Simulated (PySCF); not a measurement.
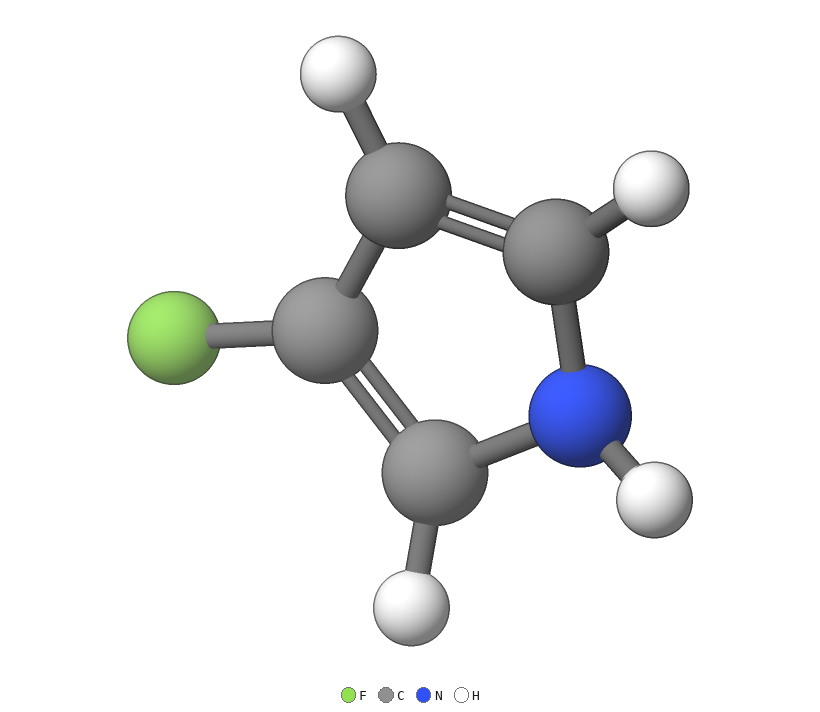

A ball-and-stick model of a molecule. Multiple sticks mark multiple bonds (one Kekulé form).

Geometry: a frame of a GFN2-xTB molecular-dynamics simulation, not a minimum.

### What is the molecular formula?

C4H4FN, 10 atoms: 4 carbon, 4 hydrogen, 1 fluorine and 1 nitrogen.

### Name functional groups in it.

Among them: C–F bond.

### Count the bonded pairs by element.

3 C–C, 3 C–H, 2 C–N, 1 C–F, 1 N–H.

### Describe its rings.

Independent rings (smallest set): 1 of 5 members, 1 of them aromatic.

### Write the SMILES.

Fc1cc[nH]c1

The PBE0/pcSseg-1 NMR shielding run behind this (10 atoms in its input) took 23 s of wall time on one thread (processor not recorded).
